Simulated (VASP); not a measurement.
# A slab model of blue phosphorene monolayer, part 2 of 3

Wanted: how blue phosphorene monolayer relaxes, and what it costs to take an electron out.

VASP 6.6.1, plane waves and PAW; the level of theory is named at each step.

So far. Step 2 (Relaxing the slab): The run ended after 3 ionic steps, 0.000 eV below its first step, once forces and stress met EDIFFG = -0.02.

### 3. Potential and states of the slab

Level of this step: PBE; plane waves and PAW (P) (VASP).

A static run writes the electrostatic potential without exchange and correlation (LVHAR), which is flat in the vacuum and gives the level to count from. The dipole correction cancels the field that unlike faces would set up across the vacuum.

Input file INCAR:

```
SYSTEM = P
PREC = Normal
ENCUT = 340
EDIFF = 1E-06
NELM = 120
ISMEAR = -1
SIGMA = 0.05
LREAL = .FALSE.
ALGO = Fast
GGA = PE
NBANDS = 17
LORBIT = 11
LWAVE = .FALSE.
LCHARG = .TRUE.
LASPH = .TRUE.
IDIPOL = 3
LDIPOL = .TRUE.
DIPOL = 0.5 0.5 0.5
LVHAR = .TRUE.
LVACPOTAV = .TRUE.
LELF = .TRUE.
NEDOS = 1500
```

Input file POSCAR:

```
P
1.0
    3.2777904237      0.0000000000      0.0000000000
   -1.6388952118      2.8386497752      0.0000000000
    0.0000000000      0.0000000000     19.2400000000
P
2
Direct
    0.6666666667      0.3333333333      0.4678546875
    0.3333333333      0.6666666667      0.5321453125
```

Input file KPOINTS:

```
Automatic mesh
0
Gamma
12 12 1
0 0 0
```

PAW data sets: P (PBE family, release 64).

Launch:

```sh
mpirun -np 2 vasp_std
```

What it wrote:

```text
[banner, memory and clock lines left out]
running    2 mpi-ranks, on    1 nodes
 distrk:  each k-point on    2 cores,    1 groups
 distr:  one band on    1 cores,    2 groups

 POSCAR found type information on POSCAR P
 POSCAR found :  1 types and       2 ions
 LDA part: xc-table for (Slater+PW92), standard interpolation
|                                                                             |
|           W    W    AA    RRRRR   N    N  II  N    N   GGGG   !!!           |
|           W    W   A  A   R    R  NN   N  II  NN   N  G    G  !!!           |
|           W    W  A    A  R    R  N N  N  II  N N  N  G       !!!           |
|           W WW W  AAAAAA  RRRRR   N  N N  II  N  N N  G  GGG   !            |
|           WW  WW  A    A  R   R   N   NN  II  N   NN  G    G                |
|           W    W  A    A  R    R  N    N  II  N    N   GGGG   !!!           |
|                                                                             |
|     The number of bands has been changed from the values supplied in        |
|     The orbitals not found in the WAVECAR file will be initialized with     |
|     random numbers, which is usually adequate. For correlated               |
|     calculations, however, you should redo the groundstate calculation.     |
|     I found NBANDS = 17. Now, NBANDS = 18.                                  |
|                                                                             |

 POSCAR, INCAR and KPOINTS ok, starting setup
 FFT: planning ... GRIDC
 FFT: planning ... GRID_SOFT
 FFT: planning ... GRID
 WAVECAR not read
 entering main loop
       N       E                     dE             d eps       ncg     rms          rms(c)
DAV:   1     0.395995266267E+02    0.39600E+02   -0.24052E+03   692   0.270E+02
DAV:   2    -0.715415290021E+01   -0.46754E+02   -0.42068E+02   978   0.721E+01
DAV:   3    -0.107594034672E+02   -0.36053E+01   -0.35822E+01   880   0.214E+01
DAV:   4    -0.108251910850E+02   -0.65788E-01   -0.65766E-01   898   0.354E+00
DAV:   5    -0.108270495249E+02   -0.18584E-02   -0.18584E-02   948   0.514E-01    0.704E+00
RMM:   6    -0.107594937648E+02    0.67556E-01   -0.22352E-02   751   0.536E-01    0.421E+00
RMM:   7    -0.107306299313E+02    0.28864E-01   -0.52245E-02   917   0.850E-01    0.179E-01
RMM:   8    -0.107306911099E+02   -0.61179E-04   -0.37921E-03   848   0.287E-01    0.547E-02
RMM:   9    -0.107307940050E+02   -0.10290E-03   -0.81524E-04   980   0.127E-01    0.758E-02
RMM:  10    -0.107307814141E+02    0.12591E-04   -0.11152E-04   895   0.502E-02    0.157E-01
RMM:  11    -0.107308629630E+02   -0.81549E-04   -0.13043E-04   979   0.398E-02    0.301E-02
RMM:  12    -0.107308841995E+02   -0.21236E-04   -0.18108E-05   921   0.173E-02    0.210E-02
RMM:  13    -0.107309625744E+02   -0.78375E-04   -0.72612E-06  1028   0.100E-02    0.521E-03
RMM:  14    -0.107309802432E+02   -0.17669E-04   -0.25206E-06   980   0.571E-03    0.505E-03
RMM:  16    -0.107310019344E+02   -0.18895E-05   -0.15534E-07   889   0.171E-03    0.202E-03
RMM:  17    -0.107310064916E+02   -0.45572E-05   -0.19634E-07   918   0.136E-03    0.471E-04
RMM:  18    -0.107310066140E+02   -0.12242E-06   -0.10285E-08   807   0.618E-04
|                                                                             |
|           W    W    AA    RRRRR   N    N  II  N    N   GGGG   !!!           |
|           W    W   A  A   R    R  NN   N  II  NN   N  G    G  !!!           |
|           W    W  A    A  R    R  N N  N  II  N N  N  G       !!!           |
|           W WW W  AAAAAA  RRRRR   N  N N  II  N  N N  G  GGG   !            |
|           WW  WW  A    A  R   R   N   NN  II  N   NN  G    G                |
|           W    W  A    A  R    R  N    N  II  N    N   GGGG   !!!           |
|                                                                             |
|     Did not find any points to average over, which means that no vacuum     |
|     field-free region was found. Please increase the size of  your cell     |
|     in the dimension of the dipole correction to obtain accurate            |
|     workfunction values.                                                    |
|                                                                             |

   1 F= -.10731007E+02 E0= -.10731007E+02  d E =-.118272E-08
```

Run time: 11 s. Hardware: 2 MPI ranks of AMD EPYC 7R43, shared host; peak memory 0.19 GiB.

OUTCAR, selected parts (step 3):

```text
  LATTYP: Found a hexagonal cell.
 ALAT       =     3.2777904237
 C/A-ratio  =     5.8698078623

The static configuration has the point symmetry D_3d.

 Found     19 irreducible k-points:

   k-points           NKPTS =     19   k-points in BZ     NKDIM =     19   number of bands    NBANDS=     18

   dimension x,y,z NGX =    16 NGY =   16 NGZ =   90
   dimension x,y,z NGXF=    32 NGYF=   32 NGZF=  180

   ENCUT  =  340.0 eV  24.99 Ry    5.00 a.u.   4.93  4.93 28.93*2*pi/ulx,y,z

   NELECT =      10.0000    total number of electrons

 E-fermi :  -2.7541

 k-point     1 :       0.0000    0.0000    0.0000
  band No.  band energies     occupation
      1     -17.8561      2.00000
      2     -10.1486      2.00000
      3      -4.1418      2.00000
      4      -3.8665      2.00000
      5      -3.8664      2.00000
      6       0.0784      0.00000
      7       0.1749      0.00000
      8       0.1749      0.00000
      9       1.6290      0.00000
     10       2.1174      0.00000
    ...

 k-point     2 :       0.0833   -0.0000    0.0000
  band No.  band energies     occupation
      1     -17.7441      2.00000
      2     -10.0738      2.00000
      3      -4.7477      2.00000
      4      -4.1150      2.00000
      5      -4.0768      2.00000
      6      -0.1387      0.00000
      7       0.4932      0.00000
      8       0.9308      0.00000
      9       1.7735      0.00000
     10       2.2338      0.00000
    ...

  Total       -0.0115193     -0.0115193     -0.0202123     -0.0000000      0.0000000      0.0000000
  in kB       -0.1030956     -0.1030956     -0.1808954     -0.0000000      0.0000000      0.0000000
  external PRESSURE =      -0.1290288 kB  Pullay stress =       0.0000000 kB

  energy-cutoff  :      340.00
  volume of cell :      179.02
      direct lattice vectors                 reciprocal lattice vectors
     3.277790424  0.000000000  0.000000000     0.305083569  0.176140081  0.000000000
    -1.638895212  2.838649775  0.000000000     0.000000000  0.352280161  0.000000000
     0.000000000  0.000000000 19.240000000     0.000000000  0.000000000  0.051975052

 POSITION                                       TOTAL-FORCE (eV/Angst)
 -----------------------------------------------------------------------------------
      1.63890      0.94622      9.00152         0.000000      0.000000     -0.001719
     -0.00000      1.89243     10.23848        -0.000000      0.000000      0.001719
 -----------------------------------------------------------------------------------
    total drift:                                0.000000      0.000000     -0.000000

  FREE ENERGIE OF THE ION-ELECTRON SYSTEM (eV)
  ---------------------------------------------------
  free  energy   TOTEN  =       -10.7310066140 eV

  energy  without entropy=      -10.7310066129  energy(sigma->0) =      -10.73100661

 vacuum level on the upper side and lower side of the slab         2.420         2.420

 total charge
# of ion       s       p       d       tot
------------------------------------------
    1        1.096   1.357   0.000   2.453
    2        1.096   1.357   0.000   2.453
--------------------------------------------------
tot          2.192   2.714   0.000   4.905

[... 3 parts as in an earlier step ...]

[... 6 further parts left out ...]
```

This step gave:

- electronic cycles: 18
- Fermi energy: -2.754 eV
- vacuum levels: 2.42, 2.42 eV
- ionisation potentials of the upper and lower face: 6.168, 6.168 eV
- electron affinities of the upper and lower face: 4.208, 4.208 eV
- least direct gap on the k-mesh: 2.225 eV

The density of states has structure finer than the step of the table below, so its rows give means over 1 eV, whole bins alone (the curve runs from -12.0 to 9.92 eV). Peaks (eV: height): total -0.1: 2.72, 4.2: 2.89, 5.1: 3.35, 7.3: 4.07, 8.1: 2.89, 8.9: 3.40, 9.8: 5.50; P s -11.9: 0.423, -11.2: 0.609, -10.4: 0.392, -8.9: 0.602, -8.3: 0.503, -7.1: 0.432, -6.2: 0.803; P p -3.4: 0.910, -2.6: 0.964, -0.9: 0.817, -0.1: 1.12, 4.2: 0.942, 5.0: 1.16, 5.4: 0.769.

Means over bins of 0.081 eV. Table of density of states by energy, zero at the valence-band top; means over each step; values in states/eV/cell:

| energy (eV) | total | P s | P p |
| --- | --- | --- | --- |
| -11 | 0.604 | 0.293 | 0.0451 |
| -10 | 0.185 | 0.0891 | 0.0162 |
| -9 | 0.466 | 0.195 | 0.0621 |
| -8 | 0.487 | 0.213 | 0.0637 |
| -7 | 0.356 | 0.172 | 0.0380 |
| -6 | 0.671 | 0.312 | 0.0514 |
| -5 | 0.234 | 0.00396 | 0.0877 |
| -4 | 1.16 | 0.0748 | 0.405 |
| -3 | 1.26 | 0.0808 | 0.481 |
| -2 | 0.945 | 0.0378 | 0.413 |
| -1 | 1.20 | 0.0824 | 0.491 |
| 0 | 1.20 | 0.0464 | 0.493 |
| 1 | 0 | 0 | 0 |
| 2 | 0.463 | 0.0345 | 0.114 |
| 3 | 1.39 | 0.0707 | 0.419 |
| 4 | 1.47 | 0.0554 | 0.472 |
| 5 | 1.92 | 0.0684 | 0.675 |
| 6 | 1.55 | 0.0639 | 0.301 |
| 7 | 2.35 | 0.0206 | 0.189 |
| 8 | 2.02 | 0.0153 | 0.0790 |
| 9 | 2.86 | 0.0223 | 0.119 |

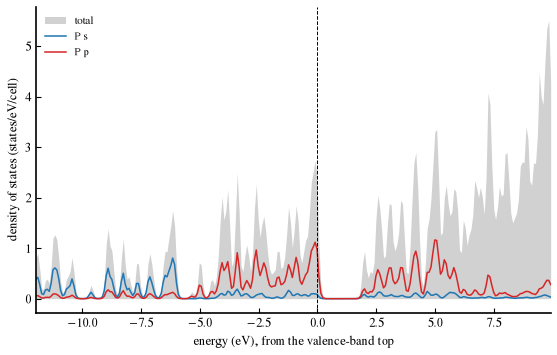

Density of states against energy.

Zero at the Fermi level. The planar average of the electrostatic potential by height:

| height (Å) | planar average of the electrostatic potential (eV) |
| --- | --- |
| 0 | 5.18 |
| 1 | 5.18 |
| 2 | 5.18 |
| 3 | 5.18 |
| 4 | 5.18 |
| 5 | 5.17 |
| 6 | 5.17 |
| 7 | 5.01 |
| 8 | 2.41 |
| 9 | -14.5 |
| 10 | -13.6 |
| 11 | -0.158 |
| 12 | 4.85 |
| 13 | 5.16 |
| 14 | 5.17 |
| 15 | 5.18 |
| 16 | 5.18 |
| 17 | 5.18 |
| 18 | 5.18 |
| 19 | 5.18 |

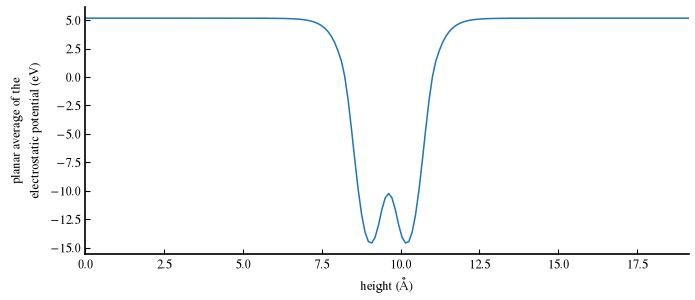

Planar average of the electrostatic potential, plotted against height.

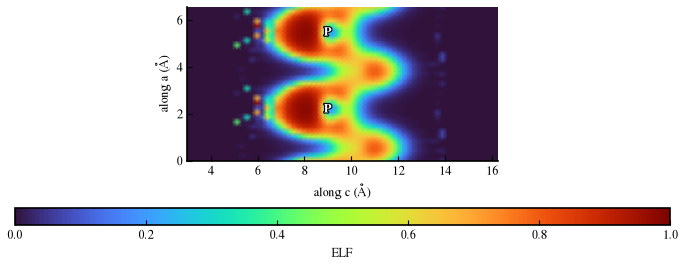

ELF in the ca plane at fractional y = 0.333, with atoms of P within 0.2 Å of it. It is the smooth field of the valence electrons, not physical close to the nuclei. The far vacuum is left out of the map.

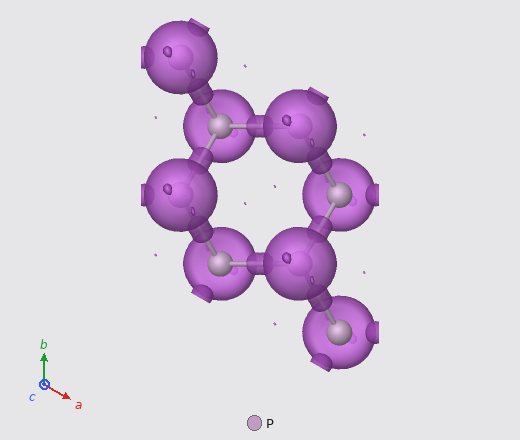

Surface of ELF = 0.85. 2×2×1 cells are drawn.

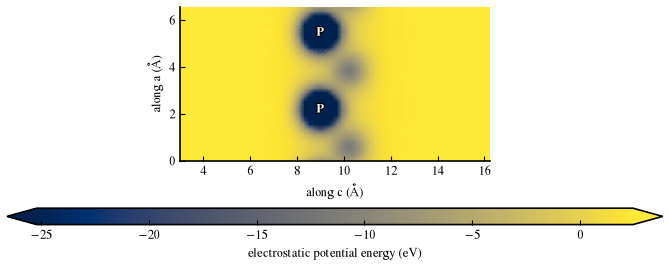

Electrostatic potential energy in the ca plane at fractional y = 0.333, with atoms of P within 0.2 Å of it. With pseudopotentials it is smooth inside the atoms' cores, unlike the true potential. The far vacuum is left out of the map.

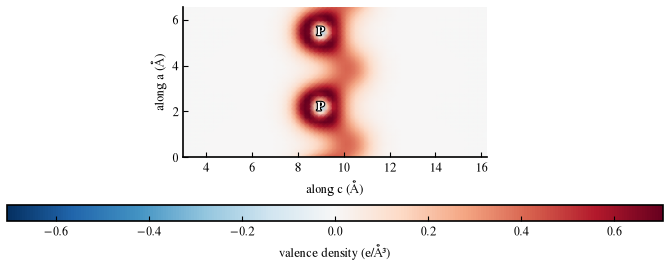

Valence density in the ca plane at fractional y = 0.333, with atoms of P within 0.2 Å of it. It is the smooth field of the valence electrons, not physical close to the nuclei. The far vacuum is left out of the map.

The vacuum level lies 6.17 eV above the highest filled level at the upper face; both faces agree, as the slab has next to no dipole.

The program found no field-free point at its default tolerance, but its printed level agrees with the flat part of the planar average.

### 4. The slab in a field, field -0.1

A field across the slab, with the atoms held, gives the electronic response: the dipole changes linearly with the field, and the energy has a linear term from the slab's own dipole and a quadratic one from its polarisability.

Input file INCAR:

```
SYSTEM = P
PREC = Normal
ENCUT = 340
EDIFF = 1E-06
NELM = 120
ISMEAR = -1
SIGMA = 0.05
LREAL = .FALSE.
ALGO = Fast
GGA = PE
NBANDS = 11
LORBIT = 11
LWAVE = .FALSE.
LCHARG = .FALSE.
KPAR = 2
LASPH = .TRUE.
IDIPOL = 3
LDIPOL = .TRUE.
DIPOL = 0.5 0.5 0.5
EFIELD = -0.1
LVHAR = .TRUE.
```

POSCAR is that of step 3.

KPOINTS is that of step 3.

Launch:

```sh
mpirun -np 2 vasp_std
```

What it wrote:

```text
[... set-up lines as in an earlier step ...]
 entering main loop
       N       E                     dE             d eps       ncg     rms          rms(c)
DAV:   1     0.483914290663E+02    0.48391E+02   -0.27351E+03   418   0.447E+02
DAV:   2    -0.626956511240E+01   -0.54661E+02   -0.49703E+02   632   0.990E+01
DAV:   3    -0.107653719756E+02   -0.44958E+01   -0.44700E+01   571   0.349E+01
DAV:   4    -0.108315878843E+02   -0.66216E-01   -0.66160E-01   614   0.492E+00
DAV:   5    -0.108323896239E+02   -0.80174E-03   -0.80165E-03   608   0.469E-01    0.699E+00
RMM:   6    -0.107606557251E+02    0.71734E-01   -0.34305E-02   481   0.940E-01    0.420E+00
RMM:   7    -0.107314403994E+02    0.29215E-01   -0.73967E-02   517   0.147E+00    0.183E-01
RMM:   8    -0.107317263306E+02   -0.28593E-03   -0.63396E-03   570   0.554E-01    0.134E-01
RMM:   9    -0.107317281881E+02   -0.18574E-05   -0.12555E-03   554   0.253E-01    0.287E-02
RMM:  10    -0.107317710719E+02   -0.42884E-04   -0.31976E-04   617   0.119E-01    0.379E-02
RMM:  11    -0.107318342060E+02   -0.63134E-04   -0.83471E-05   544   0.526E-02    0.444E-02
RMM:  12    -0.107318496263E+02   -0.15420E-04   -0.26467E-05   569   0.304E-02    0.181E-02
RMM:  13    -0.107319203197E+02   -0.70693E-04   -0.12907E-05   534   0.184E-02    0.573E-03
RMM:  14    -0.107319410765E+02   -0.20757E-04   -0.53958E-06   494   0.106E-02    0.275E-03
RMM:  15    -0.107319585774E+02   -0.17501E-04   -0.20560E-06   474   0.648E-03    0.841E-04
RMM:  16    -0.107319623932E+02   -0.38158E-05   -0.48405E-07   434   0.346E-03    0.198E-03
RMM:  17    -0.107319681616E+02   -0.57684E-05   -0.43360E-07   454   0.267E-03    0.679E-04
RMM:  18    -0.107319684272E+02   -0.26562E-06   -0.84170E-08   328   0.141E-03
   1 F= -.10731968E+02 E0= -.10731968E+02  d E =-.118480E-08
```

Elapsed: 8.4 s, on 2 MPI ranks; peak memory 0.24 GiB.

Parts of OUTCAR (step 4):

```text
The static configuration has the point symmetry D_3d.

 Found     19 irreducible k-points:

   NELECT =      10.0000    total number of electrons

 dipolmoment           0.000000      0.000000     -0.019203 electrons x Angstroem

 E-fermi :  -2.7573

 k-point     1 :       0.0000    0.0000    0.0000
  band No.  band energies     occupation
      1     -17.8565      2.00000
      2     -10.1492      2.00000
      3      -4.1425      2.00000
      4      -3.8669      2.00000
      5      -3.8669      2.00000
      6       0.0776      0.00000
      7       0.1744      0.00000
      8       0.1744      0.00000
      9       1.5471      0.00000
     10       2.1193      0.00000
    ...

 k-point     2 :       0.0833   -0.0000    0.0000
  band No.  band energies     occupation
      1     -17.7446      2.00000
      2     -10.0743      2.00000
      3      -4.7481      2.00000
      4      -4.1154      2.00000
      5      -4.0775      2.00000
      6      -0.1393      0.00000
      7       0.4927      0.00000
      8       0.9290      0.00000
      9       1.6902      0.00000
     10       2.2420      0.00000
    ...

  Total       -0.0106558     -0.0106558     -0.0228490     -0.0000000      0.0000000      0.0000000
  in kB       -0.0953671     -0.0953671     -0.2044939     -0.0000000      0.0000000      0.0000000
  external PRESSURE =      -0.1317427 kB  Pullay stress =       0.0000000 kB

 POSITION                                       TOTAL-FORCE (eV/Angst)
 -----------------------------------------------------------------------------------
      1.63890      0.94622      9.00152         0.000000      0.000000     -0.001623
     -0.00000      1.89243     10.23848        -0.000000     -0.000000      0.001623
 -----------------------------------------------------------------------------------
    total drift:                                0.000000     -0.000000     -0.000036

  FREE ENERGIE OF THE ION-ELECTRON SYSTEM (eV)
  ---------------------------------------------------
  free  energy   TOTEN  =       -10.7319684272 eV

  energy  without entropy=      -10.7319684261  energy(sigma->0) =      -10.73196843

 vacuum level on the upper side and lower side of the slab         3.154         1.690

 total charge
# of ion       s       p       d       tot
------------------------------------------
    1        1.095   1.358   0.000   2.453
    2        1.097   1.356   0.000   2.452
--------------------------------------------------
tot          2.192   2.714   0.000   4.905

[... 8 parts as in an earlier step ...]

[... 5 further parts left out ...]
```

Numbers from this step:

```yaml
fermi_energy: -2.757 eV
dipole_moment: 0, 0, -0.01920 e·Å
least_direct_gap_on_the_k_mesh: 2.226 eV
```

Zero at the Fermi level. Planar average of the electrostatic potential against height:

| height (Å) | planar average of the electrostatic potential (eV) |
| --- | --- |
| 0 | 5.18 |
| 2 | 4.60 |
| 4 | 4.80 |
| 6 | 4.99 |
| 8 | 2.39 |
| 10 | -13.6 |
| 12 | 4.92 |
| 14 | 5.43 |
| 16 | 5.63 |
| 18 | 5.83 |

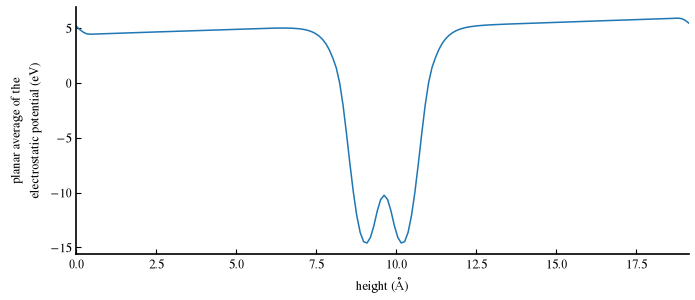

Planar average of the electrostatic potential against height.

Energy at zero smearing: -10.73197 eV.

[end of part 2 of 3]

[Lines on the potential files, build, host, timing and source positions are cut from VASP's logs without a mark.]

[Logs are printed without paths, hosts, clocks, repeated set-up lines and the standing remarks that a program may print on its own settings, such as how far it seeks lower states.]

[Hosts, paths, dates, database ids (printed as entryN), source tags and the programs' standing remarks are cut or masked in the printed files.]

[Runs that stopped without an error message from VASP are left out.]

[In band tables of VASP the shares of atoms and orbitals are scaled to a sum of 1 inside the atoms' spheres.]
